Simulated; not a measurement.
# LiGeBr3: further runs on a relaxed guess

The task, for LiGeBr3: compute bands, density of states and charges, tighten the relaxation, test it by its phonons and get the carriers' masses.

Computed with an electronic-structure code (DFT PBE, scalar-relativistic, plane waves, PAW, unless a step's input says otherwise).

2 further runs of the same task are left out: 1 that didn't finish, 1 set aside as unsound or not needed.

### 1 The system as given

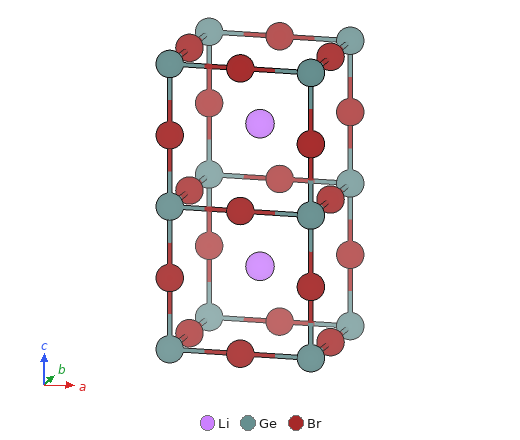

Start, viewed slightly off an axis; lithium purple, germanium teal, bromine red. 1×1×2 cells are drawn. Atoms on the faces are drawn again on the opposite ones.

Structure file:

```xyz
5
Lattice="5.4866 0.0000 0.0000 0.0000 5.4866 0.0000 0.0000 0.0000 5.4866" Properties=species:S:1:pos:R:3 pbc="T T T"
Li    2.7433    2.7433    2.7433
Ge    0.0000    0.0000    0.0000
Br    2.7433    0.0000    0.0000
Br    0.0000    2.7433    0.0000
Br    0.0000    0.0000    2.7433
```

The cell was relaxed beforehand at this level, from a generated guess; it needn't be the stable form of this composition. At a tolerance of 0.02 Å it has space group Pm-3m (No. 221); it has 33.03 Å³/atom, an uncorrected energy of -0.71 eV/atom over the elements.

### 2 Electronic structure at the relaxed geometry

File input.yaml:

```yaml
crystal:
  lattice:
    - [5.4866424794, 0.0, 0.0]
    - [0.0, 5.4866424794, 0.0]
    - [0.0, 0.0, 5.4866424794]
  atoms:
    - { symbol: Li, position: [0.5, 0.5, 0.5] }
    - { symbol: Ge, position: [0.0, 0.0, 0.0] }
    - { symbol: Br, position: [0.5, 0.0, 0.0] }
    - { symbol: Br, position: [0.0, 0.5, 0.0] }
    - { symbol: Br, position: [0.0, 0.0, 0.5] }
basis:
  ecutwfc: 420
kpoints:
  mp_grid: { grid: [8, 8, 8] }
  band_path:
    path:
      - [[0.0, 0.0, 0.0], [0.0, 0.5, 0.0], [0.5, 0.5, 0.0], [0.0, 0.0, 0.0], [0.5, 0.5, 0.5], [0.0, 0.5, 0.0]]
      - [[0.5, 0.5, 0.5], [0.5, 0.5, 0.0]]
    npoints: 14
hamiltonian:
  xc: pbe
scf:
  occupations: { method: gaussian, width: 0.02 }
  n_extra_bands: 12
output:
  forces: true
  stress: true
  eigenvalues: true
  populations: true
  dos: { projected: true, de: 0.02, nscf_kmesh: { grid: [12, 12, 12] } }
  bader: true
```

Run with:

```
> dft run input.yaml --threads 1 --pin off --max-ram 2560MiB --backend cpu --events-out ev --progress --plain --runs-dir out
```

Log, shortened:

```text
Warning: RAYON_NUM_THREADS=1 ignored (pool sized by the plan → 1); use --threads N
scf.n_extra_bands = 12 over 19 filled bands (N_el = 38.0): the run solves 31 bands
[...]
Pseudopotentials: kind: paw
Pseudopotential: Li, paw, valence charge 3, recommended cutoff 420 eV (normal), Li.paw
Pseudopotential: Ge, paw, valence charge 14, recommended cutoff 420 eV (normal), Ge.paw
Pseudopotential: Br, paw, valence charge 7, recommended cutoff 420 eV (normal), Br.paw
Functional definition: PBE
[...]
Crystal: 5 atoms, lattice volume = 165.166 Å³
Basis set: ecut = 420 eV, 3239 PW (Γ), exchange–correlation on 80×80×80 points (8 copies of the dense FFT grid, shifted against one another)
Bands: 31, of which v1, the nominal top of the filled ones, is band 19 counted from 1 (18 counted from 0)
Symmetry: 48 space group operations
Space group: Pm-3m (ITA 221), of the structure as read, at distance tolerance 5.5e-5 Å
k-points: 35 of 512
[...]
SCF iter   1: F=—  HF=-12852.738857 eV  |F-HF|=—  |Δ(HF+E_count)|=         —  Δρ=1.54e-3  dr2=8.41e-3  ethr=1.77e-3  ⟨swp⟩=7.1  Hψ=5610  notcnv=0  defer=26
[...]
SCF iter   7: F=-12852.736895 eV  HF=-12852.736895 eV  |F-HF|=1.13e-7  |Δ(HF+E_count)|=   2.37e-7  Δρ=6.21e-6  dr2=7.26e-8  ethr=2.63e-10  ⟨swp⟩=10.9  Hψ=5502  notcnv=0
[...]
NSCF: frozen V_eff on 86 k-points
NSCF: frozen V_eff on 84 k-points
SCF converged after 7 iterations
Free energy (F): -12852.736895 eV
[...]
E sigma→0 (E₀):  -12852.736895 eV
Fermi energy:    3.532893 eV
[...]
--- Forces (eV/Å), atoms counted from 1 ---
  atom   1  Li     0.00000000    -0.00000000    -0.00000000
  atom   2  Ge    -0.00000000     0.00000000     0.00000000
  atom   3  Br     0.00000000    -0.00000000     0.00000000
  atom   4  Br     0.00000000     0.00000000    -0.00000000
  atom   5  Br     0.00000000    -0.00000000     0.00000000
[...]
--- Stress (GPa, compression-positive) ---
       -0.038917       0.000000       0.000000
        0.000000      -0.038917       0.000000
        0.000000       0.000000      -0.038917
  P = ⅓ Tr σ = -0.0389 GPa (-0.389 kbar)
--- Band table (eV; the first three rows and the last of 35) ---
[...]
--- Löwdin populations: 5 sites ---
  site symbol       q [e]
     0     Li      2.2108
     1     Ge     13.7223
     2     Br      7.3094
     3     Br      7.3094
     4     Br      7.3094
  spilling = 0.003651 (of n_electrons = 38.000000)
--- Bader charges: 5 sites ---
  site symbol  charge [e]  shift [e]
     0     Li      0.9651     0.0000
     1     Ge      0.9571     0.0002
     2     Br     -0.6407     0.0001
     3     Br     -0.6407     0.0001
     4     Br     -0.6407     0.0001
  estimated error of the sums over rays = 9.8e-5 e
```

Run time: 34 s. Hardware: 1 thread of Intel Xeon 6975P-C (Granite Rapids), shared host; peak memory 0.57 GiB.

By site:

```tsv
atom	Löwdin electrons	Bader charge (e)	Bader volume (Å³)
Li1	2.21	+0.97	6.3
Ge2	13.72	+0.96	16.9
Br3	7.31	-0.64	44.5
Br4	7.31	-0.64	44.5
Br5	7.31	-0.64	44.5
```

bands.tsv at the labelled points (eV, zero at the valence-band top; the bands nearest the gap):

```
point  band 16  band 17  band 18  band 19  band 20  band 21  band 22  band 23
    Γ    -2.74    -2.67    -2.67    -2.67     1.06     5.16     5.16     5.18
    X    -2.90    -2.67    -2.67    -1.91     1.31     2.75     2.87     4.50
    M    -3.08    -3.07    -2.08    -0.93     0.99     0.99     2.82     3.87
    Γ    -2.74    -2.67    -2.67    -2.67     1.06     5.16     5.16     5.18
    R    -2.08    -2.08    -2.08     0.00     0.47     0.47     0.47     1.78
    X    -2.90    -2.67    -2.67    -1.91     1.31     2.75     2.87     4.50
    R    -2.08    -2.08    -2.08     0.00     0.47     0.47     0.47     1.78
    M    -3.08    -3.07    -2.08    -0.93     0.99     0.99     2.82     3.87
```

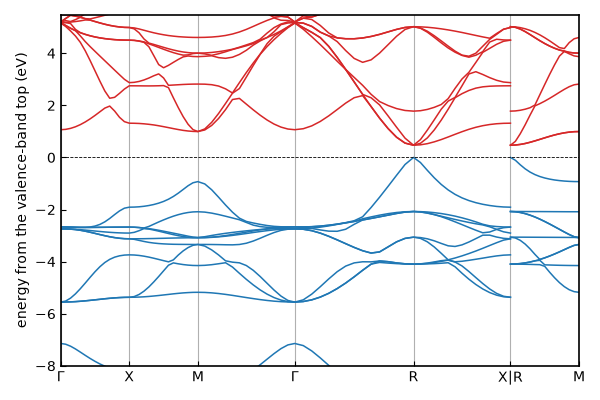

Bands along the path; filled bands blue, empty bands red. Deeper bands lie below the window drawn.

States per cell in windows of 1 eV, from dos.tsv and pdos.tsv (zero at the valence-band top):

| from | to | total | Li 2s | Ge 4p | Br 4p |
| --- | --- | --- | --- | --- | --- |
| -8 | -7 | 0.16 | 0.00 | 0.00 | 0.03 |
| -7 | -6 | 0.00 | 0.00 | 0.00 | 0.00 |
| -6 | -5 | 1.66 | 0.00 | 0.52 | 1.12 |
| -5 | -4 | 2.94 | 0.07 | 0.49 | 2.26 |
| -4 | -3 | 4.99 | 0.06 | 0.18 | 4.64 |
| -3 | -2 | 7.30 | 0.03 | 0.11 | 6.97 |
| -2 | -1 | 1.02 | 0.01 | 0.10 | 0.64 |
| -1 | 0 | 0.09 | 0.00 | 0.01 | 0.04 |
| 0 | 1 | 0.27 | 0.00 | 0.21 | 0.02 |
| 1 | 2 | 2.01 | 0.42 | 1.08 | 0.23 |
| 2 | 3 | 2.70 | 1.22 | 0.72 | 0.40 |
| 3 | 4 | 2.73 | 0.07 | 0.70 | 0.32 |
| 4 | 5 | 6.01 | 0.04 | 1.07 | 0.56 |
| 5 | 6 | 1.15 | 0.00 | 0.16 | 0.08 |

A further 20 or so states lie below the table's range.

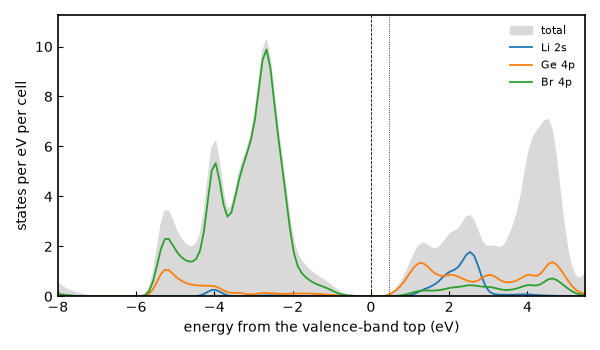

Total and projected density of states, smoothed over about 0.40 eV. The dotted line marks the lowest empty level found on the path.

### 3 A stricter relaxation, on the response runs' mesh and smearing

File input.yaml:

```yaml
crystal:
  lattice:
    - [5.4866424794, 0.0, 0.0]
    - [0.0, 5.4866424794, 0.0]
    - [0.0, 0.0, 5.4866424794]
  atoms:
    - { symbol: Li, position: [0.5, 0.5, 0.5] }
    - { symbol: Ge, position: [0.0, 0.0, 0.0] }
    - { symbol: Br, position: [0.5, 0.0, 0.0] }
    - { symbol: Br, position: [0.0, 0.5, 0.0] }
    - { symbol: Br, position: [0.0, 0.0, 0.5] }
basis:
  ecutwfc: 420
kpoints:
  mp_grid: { grid: [8, 8, 8] }
hamiltonian:
  xc: pbe
scf:
  occupations: { method: fixed }
output:
  forces: true
  stress: true
  eigenvalues: true
relax:
  adjacent_minimum: "off"
  f_tol: 0.001
  max_steps: 60
  cell: { stress_tol: 0.01 }
```

Run with:

```
> dft run input.yaml --threads 1 --pin off --max-ram 2560MiB --backend cpu --events-out ev --progress --plain --runs-dir out
```

Log, shortened:

```text
Warning: RAYON_NUM_THREADS=1 ignored (pool sized by the plan → 1); use --threads N
[...]
Pseudopotentials: kind: paw
Pseudopotential: Li, paw, valence charge 3, recommended cutoff 420 eV (normal), Li.paw
Pseudopotential: Ge, paw, valence charge 14, recommended cutoff 420 eV (normal), Ge.paw
Pseudopotential: Br, paw, valence charge 7, recommended cutoff 420 eV (normal), Br.paw
Functional definition: PBE
[...]
Crystal: 5 atoms, lattice volume = 165.166 Å³
Basis set: ecut = 420 eV, 3239 PW (Γ), exchange–correlation on 80×80×80 points (8 copies of the dense FFT grid, shifted against one another)
Bands: 24, of which v1, the nominal top of the filled ones, is band 19 counted from 1 (18 counted from 0)
Symmetry: 48 space group operations
Space group: Pm-3m (ITA 221), of the structure as read, at distance tolerance 5.5e-5 Å
k-points: 35 of 512
[...]
        0.000000       0.000074      -0.000000
       -0.000000      -0.000000       0.000074
  P = ⅓ Tr σ = 0.0001 GPa (0.001 kbar)
--- Band table (eV; the first three rows and the last of 35) ---
[... band rows left out ...]
[...]
--- Relaxed structure (3 steps of the walk, 3 accepted, 1 SCFs on fresh bases) ---
  F+E_penalty+E_count = -12852.73693326 eV   max|allowed force component| = 2.068e-30 eV/Å   (the final SCF, on the basis selected at the relaxed cell)
  cell:  # Å, volume = 164.8806 Å³
    - [5.483483166701353, 1.0672822592000904e-33, 0.0]
    - [1.0672822592000904e-33, 5.483483166701353, -4.012354050806741e-36]
    - [0.0, -4.012354050806741e-36, 5.483483166701353]
  atoms:
    - { symbol: Li, position: [0.5, 0.5, 0.5] }
    - { symbol: Ge, position: [2.171031953024125e-38, 2.3995616233899653e-38, 1.4854429089505056e-38] }
    - { symbol: Br, position: [0.5, 1.5425753282222853e-38, -9.426849237373473e-39] }
    - { symbol: Br, position: [-5.256182598778515e-38, 0.5, 2.485260251868926e-38] }
    - { symbol: Br, position: [-4.113534205579582e-38, -7.427214551802633e-39, 0.5] }
```

It took 17 s on 1 thread of Intel Xeon 6975P-C (Granite Rapids), shared host; peak memory 0.48 GiB.

Relaxation path:

```
step  E - E(step 1) (eV/cell)  largest force component (eV/Å)  pressure (GPa)  volume (Å³)
   1                   0.0000                          0.0000           -0.04       165.17
   2                   0.0000                          0.0000           -0.01       164.96
   3                  -0.0001                          0.0000            0.00       164.88
   4                   0.0000                          0.0000            0.00       164.88
```

Step 1 is the start. Step 4 repeats the geometry before it on a plane-wave basis chosen anew for that cell, so its energy need not be comparable with the rows above.

|  | before | after | change |
| --- | --- | --- | --- |
| a (Å) | 5.487 | 5.483 | -0.1 % |
| b (Å) | 5.487 | 5.483 | -0.1 % |
| c (Å) | 5.487 | 5.483 | -0.1 % |
| volume (Å³/atom) | 33.03 | 32.98 | -0.2 % |
| shortest distance (Å) | 2.743 | 2.742 | -0.1 % |
| space group (0.01 Å) | Pm-3m | Pm-3m | same |

The run keeps the 48 symmetry operations of the start, so it could not have lowered the symmetry.

### 4 Variant: pseudopotentials.kind nc, accuracy high

File input.yaml:

```yaml
crystal:
  lattice:
    - [5.4834831667, 0.0, 0.0]
    - [0.0, 5.4834831667, 0.0]
    - [0.0, 0.0, 5.4834831667]
  atoms:
    - { symbol: Li, position: [0.5, 0.5, 0.5] }
    - { symbol: Ge, position: [0.0, 0.0, 0.0] }
    - { symbol: Br, position: [0.5, 0.0, 0.0] }
    - { symbol: Br, position: [0.0, 0.5, 0.0] }
    - { symbol: Br, position: [0.0, 0.0, 0.5] }
basis:
  ecutwfc: 420
kpoints:
  mp_grid: { grid: [8, 8, 8] }
hamiltonian:
  xc: pbe
  pseudopotentials: { kind: nc }
scf:
  occupations: { method: fixed }
output:
  forces: true
  eigenvalues: true
  stress: true
accuracy: high
```

Run with:

```
> dft run input.yaml --threads 1 --pin off --max-ram 2560MiB --backend cpu --events-out ev --progress --plain --runs-dir out
```

Log, shortened:

```text
Warning: basis.ecutwfc = 420 eV is below the records' recommended 1061.244064 eV, and the density's cutoff is lower with it unless basis.ecutrho_ratio is high enough to keep the records' density cutoff: compare with a run at a higher cutoff
Warning: RAYON_NUM_THREADS=1 ignored (pool sized by the plan → 1); use --threads N
[...]
Pseudopotentials: kind: nc
Pseudopotential: Li, nc, valence charge 3, recommended cutoff 1034.032677 eV (normal), Li.nc.paw
Pseudopotential: Ge, nc, valence charge 14, recommended cutoff 1061.244064 eV (normal), Ge.nc.paw
Pseudopotential: Br, nc, valence charge 7, recommended cutoff 625.861884 eV (normal), Br.nc.paw
Functional definition: PBE
[...]
Crystal: 5 atoms, lattice volume = 164.881 Å³
Basis set: ecut = 420 eV, 3191 PW (Γ), exchange–correlation on 90×90×90 points (8 copies of the dense FFT grid, shifted against one another)
Bands: 24, of which v1, the nominal top of the filled ones, is band 19 counted from 1 (18 counted from 0)
Symmetry: 48 space group operations
Space group: Pm-3m (ITA 221), of the structure as read, at distance tolerance 5.5e-5 Å
k-points: 35 of 512
[...]
SCF iter   1: F=—  HF=-4125.184297 eV  |F-HF|=—  |Δ(HF+E_count)|=         —  Δρ=2.70e-1  dr2=2.81e1  ethr=3.10e-3  ⟨swp⟩=4.1  Hψ=3699  notcnv=0  defer=89
[...]
SCF iter  11: F=-4110.219869 eV  HF=-4110.219869 eV  |F-HF|=8.19e-12  |Δ(HF+E_count)|=  2.76e-10  Δρ=3.98e-8  dr2=3.35e-12  ethr=1.00e-12  ⟨swp⟩=6.0  Hψ=3527  notcnv=0
[...]
SCF converged after 11 iterations
Free energy (F): -4110.219869 eV
[...]
E sigma→0 (E₀):  -4110.219869 eV
Fermi energy:    2.627115 eV
[...]
--- Forces (eV/Å), atoms counted from 1 ---
  atom   1  Li     0.00000000    -0.00000000     0.00000000
  atom   2  Ge    -0.00000000     0.00000000     0.00000000
  atom   3  Br    -0.00000000    -0.00000000     0.00000000
  atom   4  Br     0.00000000     0.00000000    -0.00000000
  atom   5  Br     0.00000000     0.00000000    -0.00000000
[...]
--- Stress (GPa, compression-positive) ---
       -1.176317       0.000000       0.000000
        0.000000      -1.176317       0.000000
        0.000000       0.000000      -1.176317
  P = ⅓ Tr σ = -1.1763 GPa (-11.763 kbar)
--- Band table (eV; the first three rows and the last of 35) ---
[... band rows left out ...]
[...]
```

It took 4.5 s on 1 thread of Intel Xeon 6975P-C (Granite Rapids), shared host; peak memory 0.39 GiB.

```tsv
run	ending	energy change	pressure (GPa)	gap (eV)	force (eV/Å)	cycles	time
step 3	converged	-	0.0	0.46	0.00	23	17 s
variant	converged	not comparable	-1.2	0.85	0.00	11	4.5 s
```

A change of potentials puts the total energy on another scale; the pressure goes from 0.0 to -1.2 GPa and the gap on the mesh goes from 0.46 to 0.85 eV. The accuracy level changed too. The cutoff is far under what these potentials recommend, so these values carry a basis error that can be large.

### 5 Phonons at the zone centre

File input.yaml:

```yaml
crystal:
  lattice:
    - [5.4834831667, 0.0, 0.0]
    - [0.0, 5.4834831667, 0.0]
    - [0.0, 0.0, 5.4834831667]
  atoms:
    - { symbol: Li, position: [0.5, 0.5, 0.5] }
    - { symbol: Ge, position: [0.0, 0.0, 0.0] }
    - { symbol: Br, position: [0.5, 0.0, 0.0] }
    - { symbol: Br, position: [0.0, 0.5, 0.0] }
    - { symbol: Br, position: [0.0, 0.0, 0.5] }
basis:
  ecutwfc: 420
kpoints:
  mp_grid: { grid: [8, 8, 8] }
hamiltonian:
  xc: pbe
scf:
  occupations: { method: fixed }
output:
  eigenvalues: true
phonons:
  method: dfpt
  dielectric: true
  rigid_motions: translations
  eigenvectors: true
```

Run with:

```
> dft run input.yaml --threads 1 --pin off --max-ram 2560MiB --backend cpu --events-out ev --progress --plain --runs-dir out
```

Log:

```text
Warning: RAYON_NUM_THREADS=1 ignored (pool sized by the plan → 1); use --threads N
Engine: dft, x86_64-unknown-linux-gnu
Pseudopotentials: kind: paw
Pseudopotential: Li, paw, valence charge 3, recommended cutoff 420 eV (normal), Li.paw
Pseudopotential: Ge, paw, valence charge 14, recommended cutoff 420 eV (normal), Ge.paw
Pseudopotential: Br, paw, valence charge 7, recommended cutoff 420 eV (normal), Br.paw
Functional definition: PBE
  parameter kappa = 0.804
  parameter beta = 0.06672455060314922
  exchange = pbe_x(kappa = kappa, mu = beta*pi^2/3)
  correlation = pbe_c(beta = beta)
Crystal: 5 atoms, lattice volume = 164.881 Å³
Basis set: ecut = 420 eV, 3191 PW (Γ), exchange–correlation on 80×80×80 points (8 copies of the dense FFT grid, shifted against one another)
Bands: 24, of which v1, the nominal top of the filled ones, is band 19 counted from 1 (18 counted from 0)
Symmetry: 48 space group operations
k-points: 170 of 512 (irreducible under 2 space group operations, time reversal used)
Non-local potential: Li, projectors of the file, l = 0: 3, l = 1: 2, l = 2: 1
Non-local potential: Ge, projectors of the file, l = 0: 2, l = 1: 2, l = 2: 3, l = 3: 1
Non-local potential: Br, projectors of the file, l = 0: 2, l = 1: 2, l = 2: 2
PAW form: soft (Blöchl's): semilocal exchange-correlation on the pseudo side does not see the compensation charge
PAW one-centre angular grid: Li, 110 points (default); XC on 64 Gauss nodes
PAW one-centre angular grid: Ge, 590 points (default); XC on 64 Gauss nodes
PAW one-centre angular grid: Br, 110 points (default); XC on 64 Gauss nodes
Initial density: superposition of atomic densities (neutral atoms: chi_scale 0, normalization atom), corrected by the library's trained network
Initial wavefunctions: pseudopotential atomic-orbital guess
Functional: x = pbe(κ = 0.804, μ = 0.2195149727645171), c = pbe(β = 0.06672455060314922)
SCF iter   1: F=—  HF=-12852.739177 eV  |F-HF|=—  |Δ(HF+E_count)|=         —  Δρ=1.55e-3  dr2=8.25e-3  ethr=1.77e-3  ⟨swp⟩=5.1  Hψ=16483  notcnv=0  defer=458
preconditioner: auto → Resta (q_TF=auto, 2.136 Å⁻¹)  ε∞=3.4  [insulator: Δε(μ)=0.478 eV  Ē_g=9.457 eV  n_scr=26 (ndim 8)  ℏωp=14.7 eV  f_vac=0.178  ε∞_Penn≈3.4]
SCF iter   2: F=—  HF=-12852.736705 eV  |F-HF|=—  |Δ(HF+E_count)|=   2.47e-3  Δρ=8.72e-4  dr2=2.71e-3  ethr=2.17e-5  ⟨swp⟩=2.7  Hψ=8131  notcnv=0  defer=507
SCF iter   3: F=—  HF=-12852.736866 eV  |F-HF|=—  |Δ(HF+E_count)|=   1.62e-4  Δρ=2.48e-4  dr2=3.07e-4  ethr=7.13e-6  ⟨swp⟩=2.1  Hψ=5792  notcnv=0  defer=506
SCF iter   4: F=—  HF=-12852.736905 eV  |F-HF|=—  |Δ(HF+E_count)|=   3.88e-5  Δρ=1.25e-4  dr2=5.19e-5  ethr=8.09e-7  ⟨swp⟩=2.7  Hψ=6931  notcnv=0  defer=506
SCF iter   5: F=—  HF=-12852.736937 eV  |F-HF|=—  |Δ(HF+E_count)|=   3.21e-5  Δρ=6.66e-5  dr2=5.54e-6  ethr=1.36e-7  ⟨swp⟩=2.0  Hψ=7168  notcnv=0  defer=466
SCF iter   6: F=—  HF=-12852.736931 eV  |F-HF|=—  |Δ(HF+E_count)|=   6.14e-6  Δρ=2.36e-5  dr2=8.39e-7  ethr=1.46e-8  ⟨swp⟩=2.0  Hψ=6932  notcnv=0  defer=210
SCF iter   7: F=—  HF=-12852.736933 eV  |F-HF|=—  |Δ(HF+E_count)|=   2.02e-6  Δρ=4.44e-6  dr2=5.81e-8  ethr=2.21e-9  ⟨swp⟩=2.0  Hψ=6066  notcnv=0  defer=193
SCF iter   8: F=—  HF=-12852.736933 eV  |F-HF|=—  |Δ(HF+E_count)|=   1.34e-7  Δρ=1.15e-6  dr2=1.97e-9  ethr=1.53e-10  ⟨swp⟩=2.0  Hψ=6940  notcnv=0  defer=193
SCF iter   9: F=-12852.736933 eV  HF=-12852.736933 eV  |F-HF|=1.82e-11  |Δ(HF+E_count)|=   2.07e-9  Δρ=1.58e-7  dr2=5.08e-11  ethr=1.00e-12  ⟨swp⟩=12.5  Hψ=28642  notcnv=0
SCF 1 converged in 9 iterations: F = -12852.736933 eV  dr2 = 5.08e-11
DFPT response loops at Γ: preconditioner auto → none (the input reference at scf.mixing.eps_inf says where Resta's filter doesn't serve); β = 0.50; Broyden in place of MSR1
the run's response loops start from zero, take more passes and end by a threshold: the memory limit or budget leaves too little room for the subspace of the ground state's own states beside the solves, or none could be made (phonons.method)
WARN: field response: the 8×8×8 k-mesh looks too coarse for the field response at k = (-0.5000, -0.5000, -0.5000), direct gap 0.461 eV: take ε∞, Z* and everything formed from them as unconverged in the mesh. The response there varies over an interband length of 5.29 Å as this mesh's differences read it, which a coarse mesh reads short; the mesh's real-space period, 43.9 Å, is under 14 times that, 74.0 Å: for the points inside a basis there was no room: the run's memory limit does not hold the making of the basis; else type a denser kpoints.mp_grid, and compare
```

Wall time 2.3 min (1 thread of Intel Xeon 6975P-C (Granite Rapids), shared host).

It was stopped at the time limit.

(Part 1 of 2 ends here.)
